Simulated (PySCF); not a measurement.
# BPH₄: electronic excitations at several levels of theory, part 2 of 2

PySCF 2.14.0. Atoms count from 0. The steps go on from the part before.

## (10) Ultraviolet spectrum: PBE0/aug-cc-pVTZ

Job settings and geometry (Å):

```
{"job": {"kind": "uv", "xc": "PBE0", "basis": "aug-cc-pVTZ"}, "charge": 0, "multiplicity": 1}
B      0.934523     0.081841     0.046646
P     -0.857982    -0.057625    -0.413341
H      1.442910     1.173574     0.118035
H      1.608971    -0.917001     0.094822
H     -1.526610     0.976766     0.287837
H     -1.347159    -1.204385     0.260934
```

Method: TDDFT PBE0/aug-cc-pVTZ, vertical, gas phase, core orbitals frozen in the response.

Log:

```text
coarse grid: 5192 points
cycle   1  E = -368.4101997524  dE = -1.185e-01  |g| = 1.518e-01  |ddm| = 4.367e+00
cycle   2  E = -368.4114118160  dE = -1.212e-03  |g| = 1.374e-01  |ddm| = 6.782e-01
cycle   3  E = -368.4185637355  dE = -7.152e-03  |g| = 2.798e-02  |ddm| = 3.141e-01
cycle   4  E = -368.4188270469  dE = -2.633e-04  |g| = 1.034e-02  |ddm| = 6.566e-02
cycle   5  E = -368.4188612537  dE = -3.421e-05  |g| = 1.548e-03  |ddm| = 1.948e-02
cycle   6  E = -368.4188619590  dE = -7.053e-07  |g| = 2.749e-04  |ddm| = 3.242e-03
final grid: 44624 points
cycle   7  E = -368.4256451286  dE = -2.116e-05  |g| = 3.900e-03  |ddm| = 8.072e-02
cycle   8  E = -368.4256435670  dE =  1.562e-06  |g| = 4.152e-03  |ddm| = 1.405e-02
cycle   9  E = -368.4256489825  dE = -5.416e-06  |g| = 5.167e-04  |ddm| = 8.044e-03
cycle  10  E = -368.4256490943  dE = -1.117e-07  |g| = 7.313e-05  |ddm| = 9.743e-04
cycle  11  E = -368.4256490959  dE = -1.645e-09  |g| = 2.395e-05  |ddm| = 1.562e-04
cycle  12  E = -368.4256490961  dE = -2.057e-10  |g| = 4.265e-06  |ddm| = 5.127e-05
converged SCF energy = -368.4256490961

Static polarisability (au): isotropic 46.702, principal 39.201 42.133 58.771

Singlet excitations
state   eV       nm        f      main configurations
  1   4.8348    256.4   0.10252   H->L 0.92
  2   6.0321    205.5   0.00075   H-1->L 0.98
  3   6.3056    196.6   0.04305   H->L+1 0.63, H-2->L 0.33
  4   6.3904    194.0   0.09523   H-2->L 0.59, H->L+1 0.34
  5   6.6769    185.7   0.02554   H->L+3 0.74, H->L+4 0.21
  6   6.9996    177.1   0.07953   H->L+2 0.85, H->L+6 0.09
  7   7.3004    169.8   0.01540   H->L+4 0.75, H->L+3 0.22
  8   7.5218    164.8   0.01670   H->L+5 0.80, H->L+6 0.09
  9   7.6134    162.8   0.01295   H->L+6 0.69, H->L+5 0.16
 10   8.1084    152.9   0.00006   H->L+7 0.96

Triplet excitations (Tamm-Dancoff, eV): 3.3290 5.2997 5.5342 5.8454
```

Run time: 5.6 s. Hardware: 1 thread of Arm Neoverse V2, shared host; peak memory 0.61 GiB.

This run: HOMO -7.54 eV, LUMO -1.83 eV; lowest singlet 4.83 eV.

## (11) Ultraviolet spectrum: PBE0/def2-TZVPD

Same as in step 10 but for these lines:

```diff
@@ -1,2 +1,2 @@
-{"job": {"kind": "uv", "xc": "PBE0", "basis": "aug-cc-pVTZ"}, "charge": 0, "multiplicity": 1}
+{"job": {"kind": "uv", "xc": "PBE0", "basis": "def2-TZVPD"}, "charge": 0, "multiplicity": 1}
 B      0.934523     0.081841     0.046646
```

Level: TDDFT PBE0/def2-TZVPD, vertical, gas phase, core orbitals frozen in the response.

Log:

```text
coarse grid: 5192 points
cycle   1  E = -368.4144047424  dE = -1.224e-01  |g| = 1.588e-01  |ddm| = 1.636e+00
cycle   2  E = -368.4155419670  dE = -1.137e-03  |g| = 1.410e-01  |ddm| = 2.941e-01
cycle   3  E = -368.4228309186  dE = -7.289e-03  |g| = 3.089e-02  |ddm| = 1.437e-01
cycle   4  E = -368.4231492933  dE = -3.184e-04  |g| = 9.948e-03  |ddm| = 3.415e-02
cycle   5  E = -368.4231799622  dE = -3.067e-05  |g| = 2.150e-03  |ddm| = 1.182e-02
cycle   6  E = -368.4231810603  dE = -1.098e-06  |g| = 2.280e-04  |ddm| = 1.956e-03
final grid: 44624 points
cycle   7  E = -368.4220330516  dE = -1.398e-05  |g| = 4.207e-03  |ddm| = 2.718e-02
cycle   8  E = -368.4220313688  dE =  1.683e-06  |g| = 4.373e-03  |ddm| = 6.968e-03
cycle   9  E = -368.4220368689  dE = -5.500e-06  |g| = 5.904e-04  |ddm| = 4.116e-03
cycle  10  E = -368.4220370076  dE = -1.387e-07  |g| = 6.709e-05  |ddm| = 5.636e-04
cycle  11  E = -368.4220370089  dE = -1.295e-09  |g| = 2.296e-05  |ddm| = 7.936e-05
cycle  12  E = -368.4220370091  dE = -1.785e-10  |g| = 4.351e-06  |ddm| = 2.794e-05
converged SCF energy = -368.4220370091

Static polarisability (au): isotropic 46.382, principal 38.760 41.863 58.522

Singlet excitations
state   eV       nm        f      main configurations
  1   4.8273    256.8   0.10168   H->L 0.92
  2   6.0281    205.7   0.00076   H-1->L 0.98
  3   6.3464    195.4   0.04330   H-2->L 0.89
  4   6.4990    190.8   0.09406   H->L+1 0.94
  5   6.7060    184.9   0.02686   H->L+2 0.97
  6   7.2761    170.4   0.12411   H->L+3 0.88, H->L+4 0.08
  7   7.7833    159.3   0.03118   H->L+4 0.86
  8   8.2876    149.6   0.00007   H-3->L 0.93
  9   8.3719    148.1   0.03114   H->L+5 0.91
 10   8.6590    143.2   0.00430   H-1->L+1 0.96

Triplet excitations (Tamm-Dancoff, eV): 3.3004 5.3001 5.5187 5.8061
```

Run time: 3 s. Hardware: 1 thread of Arm Neoverse V2, shared host; peak memory 0.42 GiB.

Key values: HOMO -7.53 eV, LUMO -1.83 eV; lowest singlet 4.83 eV.

## (12) TDDFT and polarisability: PBE0/6-31+G*

Same as in step 11 but for these lines:

```diff
@@ -1,2 +1,2 @@
-{"job": {"kind": "uv", "xc": "PBE0", "basis": "def2-TZVPD"}, "charge": 0, "multiplicity": 1}
+{"job": {"kind": "uv", "xc": "PBE0", "basis": "6-31+G*"}, "charge": 0, "multiplicity": 1}
 B      0.934523     0.081841     0.046646
```

Method: TDDFT PBE0/6-31+G*, vertical, gas phase, core orbitals frozen in the response.

Log:

```text
coarse grid: 5192 points
cycle   1  E = -368.3951111223  dE = -1.113e-01  |g| = 1.290e-01  |ddm| = 1.972e+00
cycle   2  E = -368.3973204821  dE = -2.209e-03  |g| = 1.176e-01  |ddm| = 4.199e-01
cycle   3  E = -368.4029001159  dE = -5.580e-03  |g| = 1.803e-02  |ddm| = 2.035e-01
cycle   4  E = -368.4029970710  dE = -9.696e-05  |g| = 8.614e-03  |ddm| = 4.050e-02
cycle   5  E = -368.4030255053  dE = -2.843e-05  |g| = 9.417e-04  |ddm| = 1.533e-02
cycle   6  E = -368.4030259201  dE = -4.148e-07  |g| = 1.484e-04  |ddm| = 1.740e-03
final grid: 44624 points
cycle   7  E = -368.3811130203  dE = -5.987e-06  |g| = 3.305e-03  |ddm| = 1.936e-02
cycle   8  E = -368.3811113179  dE =  1.702e-06  |g| = 3.878e-03  |ddm| = 9.392e-03
cycle   9  E = -368.3811170839  dE = -5.766e-06  |g| = 2.355e-04  |ddm| = 5.597e-03
cycle  10  E = -368.3811171086  dE = -2.474e-08  |g| = 4.513e-05  |ddm| = 5.061e-04
cycle  11  E = -368.3811171093  dE = -6.776e-10  |g| = 1.519e-05  |ddm| = 7.076e-05
converged SCF energy = -368.3811171093

Static polarisability (au): isotropic 40.447, principal 29.545 37.018 54.779

Singlet excitations
state   eV       nm        f      main configurations
  1   4.9273    251.6   0.11863   H->L 0.92
  2   6.1461    201.7   0.00135   H-1->L 0.98
  3   6.4243    193.0   0.03490   H-2->L 0.55, H->L+1 0.42
  4   6.5473    189.4   0.15239   H->L+1 0.57, H-2->L 0.38
  5   7.0914    174.8   0.01348   H->L+3 0.86, H->L+5 0.12
  6   7.3016    169.8   0.10495   H->L+2 0.92
  7   7.7098    160.8   0.01928   H->L+5 0.86, H->L+3 0.12
  8   7.9347    156.3   0.02940   H->L+4 0.86, H->L+6 0.11
  9   8.0051    154.9   0.01438   H->L+6 0.82, H->L+4 0.10
 10   8.4951    145.9   0.00155   H->L+7 0.71, H-3->L 0.27

Triplet excitations (Tamm-Dancoff, eV): 3.4170 5.4428 5.6872 6.1339
```

Wall time 1.2 s (1 thread of Arm Neoverse V2, shared host); peak memory 0.42 GiB.

Key values: HOMO -7.50 eV, LUMO -1.75 eV; lowest singlet 4.93 eV.

## (13) Comparing the runs: electronic excitations

Excitations and ground-state properties, with basis size and wall time:

```csv
run,lowest singlet (eV),brightest (eV),f,gap (eV),α (Å³),μ (D),functions,time
CAM-B3LYP/def2-SVPD,4.93,7.76,0.142,8.10,6.66,0.78,76,6 s
wB97X-D/def2-SVPD,5.00,7.94,0.156,9.41,6.65,0.79,76,3.8 s
LC-wPBE/def2-SVPD,5.07,8.15,0.154,10.56,6.51,0.82,76,5.2 s
PBE0/6-31G*,5.07,9.89,0.188,5.89,5.36,0.93,40,1 s
PBE0/def2-SVP,4.95,9.88,0.309,5.76,5.55,0.94,52,1.2 s
PBE0/def2-TZVP,4.85,8.08,0.152,5.72,6.35,0.83,92,2.2 s
PBE0/aug-cc-pVDZ,4.86,4.86,0.103,5.73,6.88,0.82,86,2 s
PBE0/aug-cc-pVTZ,4.83,4.83,0.103,5.71,6.92,0.80,188,5.6 s
PBE0/def2-TZVPD,4.83,7.28,0.124,5.70,6.87,0.79,116,3 s
PBE0/6-31+G*,4.93,6.55,0.152,5.75,5.99,0.92,48,1.2 s
```

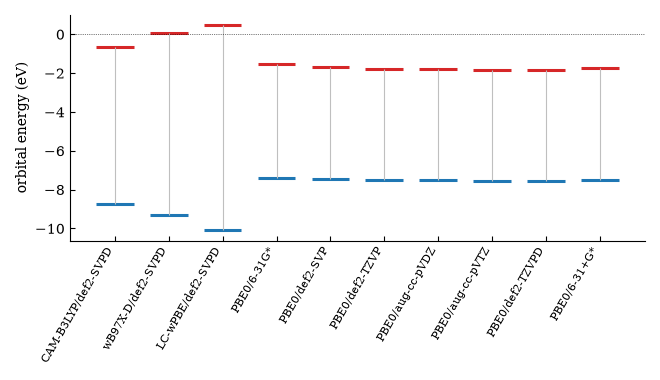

HOMO (blue) and LUMO (red) run by run.

## (14) What came out

The summary covers parts 1 to 2.

```
                                quantity                                             value
                             point group                                                Cs
    rotational constants (main isotopes)                           86.71, 13.14, 12.06 GHz
    lowest singlet (CAM-B3LYP/def2-SVPD)                       4.93 eV (252 nm), f = 0.100
brightest single state of those computed                       state 6, 7.76 eV, f = 0.142
                          lowest triplet                                           3.50 eV
       vertical ionisation energy (ΔSCF)                                           9.84 eV
       vertical electron affinity (ΔSCF)  -0.17 eV (unbound: the value hangs on the basis)
             range of the lowest singlet                                   4.83 to 5.07 eV
```

What this shows: Single values in the summary come from the first run of each kind that ended normally (CAM-B3LYP/def2-SVPD), which need not be the best level. Over 5 steps the energy fell by 0.129 eV; of the close pairs, B0–H3 changed most, 1.152 to 1.206 Å. The first singlet state (HOMO→LUMO 0.89, HOMO−2→LUMO 0.08) lies at 4.93 eV and is bright; of the 10 states computed, the strongest absorption comes from state 6 at 7.76 eV. The lowest triplet lies 1.42 eV below the lowest singlet (triplets in Tamm-Dancoff, singlets in full TDDFT). ΔSCF puts the ionisation energy at 9.84 eV, 1.09 eV above −ε(HOMO). The lowest singlet runs from 4.83 eV (PBE0/def2-TZVPD) to 5.07 eV (LC-wPBE/def2-SVPD), while the orbital gap spans 5.70 to 10.56 eV. The lowest state need not be the same one in every run. The runs solved for a few states only, so the brightest column depends on that window.
